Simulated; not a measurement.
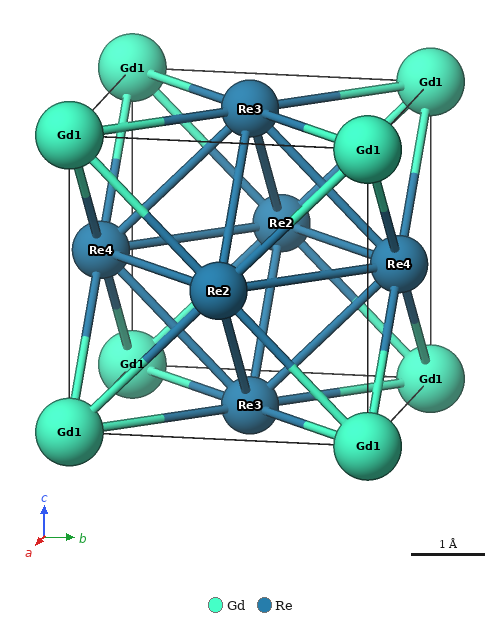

**Figure 1.** The input geometry of run A (ball-and-stick view of the cell of the calculation, seen at an oblique angle; atoms are numbered from 1 in the order of the input). An atom can appear more than once, as a periodic image.

# GdRe$_{3}$: a changed input and its effect

System: GdRe$_{3}$ (Pm-3m, 4 atoms in the cell).
Method of run A: DFT PBE, scalar-relativistic, plane waves, PAW, spin-polarised.

The structure was built on a prototype by a generator; it need not be a known phase. Text and figures count atoms from 1; the logs count them from 0 in places.

Input file, run A:
```yaml
crystal:
  lattice:
    - [4.1907202526, 0.0, 0.0]
    - [0.0, 4.1907202526, 0.0]
    - [0.0, 0.0, 4.1907202526]
  atoms:
    - { symbol: Gd, position: [0.0, 0.0, 0.0], spin: 7.0 }
    - { symbol: Re, position: [0.0, 0.5, 0.5] }
    - { symbol: Re, position: [0.5, 0.5, 0.0] }
    - { symbol: Re, position: [0.5, 0.0, 0.5] }
basis:
  ecutwfc: 420
  ecutrho_ratio: 4
kpoints:
  mp_grid: { grid: [8, 8, 8] }
hamiltonian:
  xc: pbe
scf:
  occupations: { method: gaussian, width: 0.05 }
output:
  forces: true
  stress: true
  eigenvalues: true
  populations: true
magnetization:
  spin_polarized: true
```

Launched with:
```bash
dft run input.yaml --threads 2 --pin off --max-ram 2662MiB --backend cpu --events-out ev --progress --plain --runs-dir out
```

Hardware: 2 threads of Arm Neoverse V2, 24 GiB of memory available, shared host.

Output, shortened to warnings, some set-up lines, iterations and results (run A):
```
Basis set: ecut = 420 eV, 1419 PW (Γ), exchange–correlation on 60×60×60 points (8 copies of the dense FFT grid, shifted against one another)
Symmetry: 48 space group operations
k-points: 35 of 512
Initial density: superposition of atomic densities (chi_scale 0.1, normalization cell, long waves kept (reshape's long-wave potential 0.00 eV rms))
[...]
SCF iter   1: F=—  HF=-41935.645533 eV  |F-HF|=—  |Δ(HF+E_count)|=         —  Δρ=4.81e-2 (↑4.81e-2 ↓4.71e-2)  dr2=1.28e1  dr2_m=4.44e-2  M=6.887 μB ∫|m|=7.039 μB  β_m=0.30  …
SCF iter   2: F=—  HF=-41933.839918 eV  |F-HF|=—  |Δ(HF+E_count)|=    1.81e0  Δρ=2.98e-2 (↑2.90e-2 ↓2.98e-2)  dr2=4.35e0  dr2_m=3.20e-2  M=6.801 μB ∫|m|=7.049 μB  β_m=0.50  …
SCF iter   3: F=—  HF=-41932.993260 eV  |F-HF|=—  |Δ(HF+E_count)|=   8.47e-1  Δρ=9.81e-3 (↑7.38e-3 ↓9.81e-3)  dr2=7.23e-2  dr2_m=3.66e-2  M=6.749 μB ∫|m|=7.112 μB  β_m=0.52  …
SCF iter   4: F=—  HF=-41933.029799 eV  |F-HF|=—  |Δ(HF+E_count)|=   3.65e-2  Δρ=8.50e-3 (↑2.32e-3 ↓8.50e-3)  dr2=4.68e-2  dr2_m=1.35e-2  M=6.765 μB ∫|m|=7.144 μB  β_m=0.76  …
SCF iter   5: F=—  HF=-41933.136360 eV  |F-HF|=—  |Δ(HF+E_count)|=   1.07e-1  Δρ=2.42e-3 (↑1.35e-3 ↓2.42e-3)  dr2=1.57e-2  dr2_m=4.51e-4  M=6.827 μB ∫|m|=7.184 μB  β_m=0.83  …
SCF iter   6: F=—  HF=-41933.135665 eV  |F-HF|=—  |Δ(HF+E_count)|=   6.94e-4  Δρ=6.03e-4 (↑6.03e-4 ↓5.12e-4)  dr2=1.78e-3  dr2_m=2.33e-5  M=6.845 μB ∫|m|=7.188 μB  β_m=0.91  …
SCF iter   7: F=—  HF=-41933.135747 eV  |F-HF|=—  |Δ(HF+E_count)|=   8.14e-5  Δρ=1.90e-4 (↑1.90e-4 ↓1.83e-4)  dr2=8.26e-5  dr2_m=6.60e-6  M=6.845 μB ∫|m|=7.185 μB  β_m=0.96  …
SCF iter   8: F=—  HF=-41933.135737 eV  |F-HF|=—  |Δ(HF+E_count)|=   1.01e-5  Δρ=1.01e-4 (↑3.17e-5 ↓1.01e-4)  dr2=8.13e-6  dr2_m=1.23e-6  M=6.846 μB ∫|m|=7.184 μB  β_m=0.93  …
SCF iter   9: F=—  HF=-41933.135741 eV  |F-HF|=—  |Δ(HF+E_count)|=   4.44e-6  Δρ=1.15e-5 (↑1.15e-5 ↓1.04e-5)  dr2=3.07e-7  dr2_m=1.95e-8  M=6.846 μB ∫|m|=7.184 μB  β_m=0.96  …
SCF iter  10: F=-41933.135741 eV  HF=-41933.135741 eV  |F-HF|=1.83e-8  |Δ(HF+E_count)|=   8.35e-9  Δρ=4.62e-6 (↑2.10e-6 ↓4.62e-6)  dr2=2.85e-8  dr2_m=3.83e-9  M=6.846 μB …
SCF 1 converged in 10 iterations: F = -41933.135741 eV  dr2 = 2.85e-8
SCF converged after 10 iterations
Magnetization: 6.8458 μB (34.9229 up, 28.0771 down)
Absolute magnetization: 7.1840 μB (∫|ρ↑−ρ↓|, with the PAW one-centre terms)
Spin contamination: 0.2165 ħ² per cell (⟨S²⟩ above its minimum at these occupations)
Per-site moments (μB) at R_I (Å): [(6.9021315199840085, 1.2223557673260705), (-0.05504054793012691, 1.2223557673260705), (-0.055040547930125715, 1.2223557673260705), (-0.05504054793012691, 1.2223557673260705)]
Free energy (F): -41933.135741 eV
Harris-Foulkes:  -41933.135741 eV  (|F-HF|=1.83e-8)
Internal energy: -41933.127266 eV  (E = F + TS)
E sigma→0 (E₀):  -41933.131503 eV
Entropy (-TS):   -0.008476 eV (-2.119 meV/atom)
Fermi energy:    19.394074 eV
--- Per-component energies (eV) ---
  E_band       = -280.918367
  E_kinetic    = 2018.655474
  E_local      = -4317.600264  (includes V_loc(G=0)·N_el)
  E_nonlocal   = 437.562677
  E_hartree    = 1636.323727
  E_xc         = -1440.887606
  E_vxc        = -1159.865519  (∫ρ·V_xc dr)
  E_paw        = -32425.105550  (= ΣΔE_a)
  E_vpaw       = -532.316112  (= ΣTr[D̂ρ^β])
  E_aug_tail   = -0.000223  (compensation charges beyond the density's cutoff)
  E_ewald      = -7842.075501
  E_smearing   = -0.008476  (= −TS)
  E_closure    = -0.000000  (closes the sum)
  Σ components = -41933.135741   (vs F -41933.135741, Δ=0.00e0)
--- Forces (eV/Å), atoms counted from 1 ---
  atom   1  Gd    -0.00000000     0.00000000    -0.00000000
  atom   2  Re     0.00000000     0.00000000     0.00000000
  atom   3  Re     0.00000000    -0.00000000    -0.00000000
  atom   4  Re    -0.00000000    -0.00000000     0.00000000
  max |Σ_I F_I| component: 5.78e-29 eV/Å
--- Stress (GPa, compression-positive) ---
       -9.113824       0.000000       0.000000
        0.000000      -9.113824       0.000000
        0.000000       0.000000      -9.113824
  P = ⅓ Tr σ = -9.1138 GPa (-91.138 kbar)
--- Löwdin populations: 4 sites ---
  site symbol       q [e]    m [muB]
     0     Gd     18.4431     7.0356
     1     Re     14.7249    -0.0651
     2     Re     14.7249    -0.0651
     3     Re     14.7249    -0.0651
  spilling = 0.006065 (of n_electrons = 63.000000)
```

For run B the input was changed thus:
```diff
-    - [4.1907202526, 0.0, 0.0]
-    - [0.0, 4.1907202526, 0.0]
-    - [0.0, 0.0, 4.1907202526]
+    - [4.1040664002, 0.0, 0.0]
+    - [0.0, 4.1040664002, 0.0]
+    - [0.0, 0.0, 4.1040664002]
-    - { symbol: Gd, position: [0.0, 0.0, 0.0], spin: 7.0 }
+    - { symbol: Gd, position: [0.0, 0.0, 0.0], spin: 7.59 }
```

Predict how the results change.

With the same functional and potentials, run B lies 25.5 meV per atom lower. The pressure goes from −9.11 to 2.45 GPa. The volume per atom goes from 18.40 to 17.28 Å³. The SCF takes 11 iterations against 10. The plane waves at Γ go from 1419 to 1357.

Output, shortened to warnings, some set-up lines, iterations and results (run B):
```
Basis set: ecut = 420 eV, 1357 PW (Γ), exchange–correlation on 60×60×60 points (8 copies of the dense FFT grid, shifted against one another)
Symmetry: 48 space group operations
k-points: 35 of 512
Initial density: superposition of atomic densities (chi_scale 0.1, normalization cell, long waves kept (reshape's long-wave potential 0.00 eV rms))
[...]
SCF iter   1: F=—  HF=-41935.661259 eV  |F-HF|=—  |Δ(HF+E_count)|=         —  Δρ=4.86e-2 (↑4.70e-2 ↓4.86e-2)  dr2=1.18e1  dr2_m=3.75e-2  M=6.982 μB ∫|m|=7.094 μB  β_m=0.30  …
SCF iter   2: F=—  HF=-41933.979413 eV  |F-HF|=—  |Δ(HF+E_count)|=    1.68e0  Δρ=3.16e-2 (↑2.93e-2 ↓3.16e-2)  dr2=4.27e0  dr2_m=2.89e-2  M=6.851 μB ∫|m|=7.057 μB  β_m=0.52  …
SCF iter   3: F=—  HF=-41933.116061 eV  |F-HF|=—  |Δ(HF+E_count)|=   8.63e-1  Δρ=9.51e-3 (↑7.24e-3 ↓9.51e-3)  dr2=5.97e-2  dr2_m=3.38e-2  M=6.752 μB ∫|m|=7.085 μB  β_m=0.53  …
SCF iter   4: F=—  HF=-41933.141758 eV  |F-HF|=—  |Δ(HF+E_count)|=   2.57e-2  Δρ=8.29e-3 (↑2.26e-3 ↓8.29e-3)  dr2=4.59e-2  dr2_m=1.10e-2  M=6.750 μB ∫|m|=7.107 μB  β_m=0.77  …
SCF iter   5: F=—  HF=-41933.235837 eV  |F-HF|=—  |Δ(HF+E_count)|=   9.41e-2  Δρ=2.60e-3 (↑1.31e-3 ↓2.60e-3)  dr2=1.38e-2  dr2_m=7.11e-4  M=6.811 μB ∫|m|=7.136 μB  β_m=0.85  …
SCF iter   6: F=—  HF=-41933.237829 eV  |F-HF|=—  |Δ(HF+E_count)|=   1.99e-3  Δρ=6.26e-4 (↑6.26e-4 ↓4.93e-4)  dr2=1.68e-3  dr2_m=1.95e-5  M=6.833 μB ∫|m|=7.137 μB  β_m=0.93  …
SCF iter   7: F=—  HF=-41933.237783 eV  |F-HF|=—  |Δ(HF+E_count)|=   4.56e-5  Δρ=1.85e-4 (↑1.85e-4 ↓1.84e-4)  dr2=8.17e-5  dr2_m=5.44e-6  M=6.833 μB ∫|m|=7.134 μB  β_m=0.96  …
SCF iter   8: F=—  HF=-41933.237772 eV  |F-HF|=—  |Δ(HF+E_count)|=   1.17e-5  Δρ=7.62e-5 (↑4.70e-5 ↓7.62e-5)  dr2=7.32e-6  dr2_m=2.56e-7  M=6.834 μB ∫|m|=7.133 μB  β_m=0.96  …
SCF iter   9: F=—  HF=-41933.237772 eV  |F-HF|=—  |Δ(HF+E_count)|=   9.35e-8  Δρ=1.02e-5 (↑1.02e-5 ↓9.17e-6)  dr2=2.52e-7  dr2_m=5.47e-9  M=6.833 μB ∫|m|=7.132 μB  β_m=0.98  …
SCF iter  10: F=—  HF=-41933.237772 eV  |F-HF|=—  |Δ(HF+E_count)|=   1.60e-7  Δρ=2.79e-6 (↑2.79e-6 ↓2.25e-6)  dr2=1.02e-8  dr2_m=9.92e-10  M=6.834 μB ∫|m|=7.132 μB  β_m=0.99  …
SCF iter  11: F=-41933.237772 eV  HF=-41933.237772 eV  |F-HF|=1.08e-8  |Δ(HF+E_count)|=  9.53e-10  Δρ=2.05e-6 (↑1.50e-6 ↓2.05e-6)  dr2=9.82e-9  dr2_m=8.74e-11  M=6.834 μB …
SCF 1 converged in 11 iterations: F = -41933.237772 eV  dr2 = 9.82e-9
SCF converged after 11 iterations
Magnetization: 6.8336 μB (34.9168 up, 28.0832 down)
Absolute magnetization: 7.1327 μB (∫|ρ↑−ρ↓|, with the PAW one-centre terms)
Spin contamination: 0.2238 ħ² per cell (⟨S²⟩ above its minimum at these occupations)
Per-site moments (μB) at R_I (Å): [(6.865723470636188, 1.1970804375837794), (-0.04852584398288896, 1.1970804375837794), (-0.048525843982888534, 1.1970804375837794), (-0.04852584398288897, 1.1970804375837794)]
Free energy (F): -41933.237772 eV
Harris-Foulkes:  -41933.237772 eV  (|F-HF|=1.08e-8)
Internal energy: -41933.230585 eV  (E = F + TS)
E sigma→0 (E₀):  -41933.234178 eV
Entropy (-TS):   -0.007187 eV (-1.797 meV/atom)
Fermi energy:    20.870465 eV
--- Per-component energies (eV) ---
  E_band       = -189.826064
  E_kinetic    = 2030.181263
  E_local      = -4085.346834  (includes V_loc(G=0)·N_el)
  E_nonlocal   = 436.313394
  E_hartree    = 1563.659678
  E_xc         = -1445.272244
  E_vxc        = -1165.672881  (∫ρ·V_xc dr)
  E_paw        = -32425.111407  (= ΣΔE_a)
  E_vpaw       = -532.616240  (= ΣTr[D̂ρ^β])
  E_aug_tail   = -0.000215  (compensation charges beyond the density's cutoff)
  E_ewald      = -8007.654219
  E_smearing   = -0.007187  (= −TS)
  E_closure    = 0.000000  (closes the sum)
  Σ components = -41933.237772   (vs F -41933.237772, Δ=0.00e0)
--- Forces (eV/Å), atoms counted from 1 ---
  atom   1  Gd    -0.00000000    -0.00000000    -0.00000000
  atom   2  Re     0.00000000    -0.00000000    -0.00000000
  atom   3  Re     0.00000000     0.00000000     0.00000000
  atom   4  Re     0.00000000    -0.00000000     0.00000000
  max |Σ_I F_I| component: 2.28e-28 eV/Å
--- Stress (GPa, compression-positive) ---
        2.452055      -0.000000       0.000000
       -0.000000       2.452055       0.000000
        0.000000       0.000000       2.452055
  P = ⅓ Tr σ = 2.4521 GPa (24.521 kbar)
--- Löwdin populations: 4 sites ---
  site symbol       q [e]    m [muB]
     0     Gd     18.5337     7.0033
     1     Re     14.7034    -0.0577
     2     Re     14.7034    -0.0577
     3     Re     14.7034    -0.0577
  spilling = 0.005651 (of n_electrons = 63.000000)
```

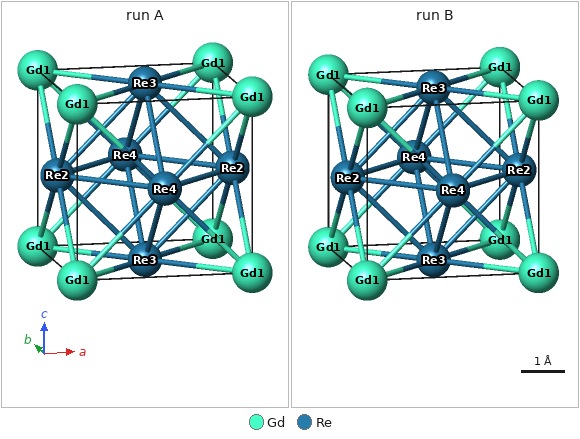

**Figure 2.** The two input geometries at one scale (ball-and-stick view of the cell of the calculation, seen slightly off an axis). No atom moves by more than 0.005 Å relative to the cell. The volume changes by −6.1 %, with a = b = c 4.191 → 4.104 Å (−2.1 %). Among the contacts that change: Gd1–Re2 2.963 → 2.902 Å, Re2–Re3 2.963 → 2.902 Å.

The two runs side by side:

| quantity | run A | run B |
| --- | --- | --- |
| outcome | converged | converged |
| free energy per atom (eV) | −10483.2839 | −10483.3094 |
| energy per atom, smearing taken to zero (eV) | −10483.2829 | −10483.3085 |
| gap on the mesh (eV) | 0.00 | 0.00 |
| net moment of the cell (μB) | 6.85 | 6.83 |
| absolute moment of the cell (μB) | 7.18 | 7.13 |
| pressure (GPa) | −9.11 | 2.45 |
| volume per atom (Å³) | 18.40 | 17.28 |
| largest force (eV/Å) | 0.000 | 0.000 |
| SCF iterations | 10 | 11 |
| irreducible k-points | 35 | 35 |
| plane waves at Γ | 1419 | 1357 |
| wall time (shared host) | 11 s | 12 s |

For both runs: Spin–orbit coupling is left out, which matters for Re. For run A: The cell is under a tension of 9.1 GPa at this level, so it is not at its equilibrium volume.
